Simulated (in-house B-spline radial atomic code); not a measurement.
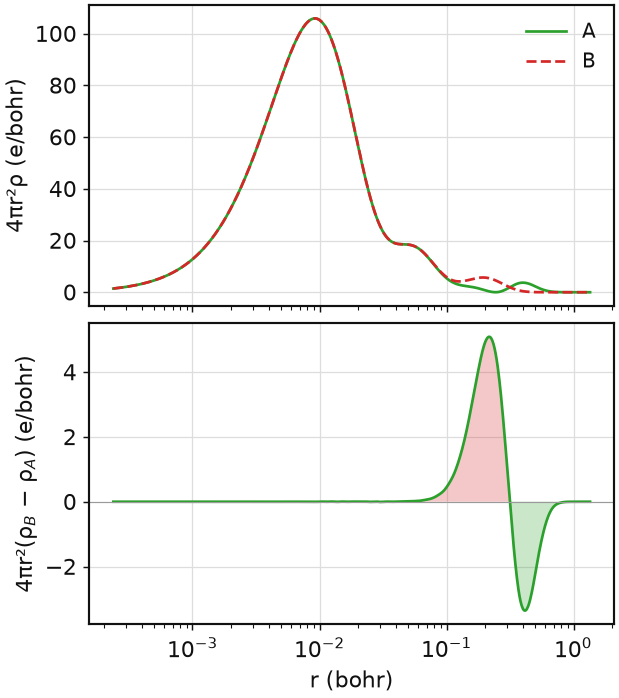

The Po⁸⁰⁺ ion was computed in two configurations: [He] 2s1 4f1 (open shells shared over both j by 2j + 1); [He] 2s1 5f1 (open shells shared over both j by 2j + 1). All numbers are computed, not measured: Dirac-Hartree-Fock, average of configuration, Fermi nucleus, basis-set limit (an in-house B-spline radial code).

The plot shows both radial densities and the radial density of run B less that of run A; on the logarithmic r axis, areas aren't charges.

Which run is A and which is B? Where does the charge move?

A is [He] 2s1 5f1 (open shells shared over both j by 2j + 1); B is [He] 2s1 4f1 (open shells shared over both j by 2j + 1). B holds 0.66 electrons more than A where the difference is positive (most at r = 0.22 bohr) and 0.66 electrons fewer where it is negative (most at r = 0.41 bohr), with no net change. The energy of B less that of A is −2023 eV.

Cost: of two timed runs behind this, the shorter took 0.22 s of wall time and the longer 0.24 s, on one thread (processor not recorded).
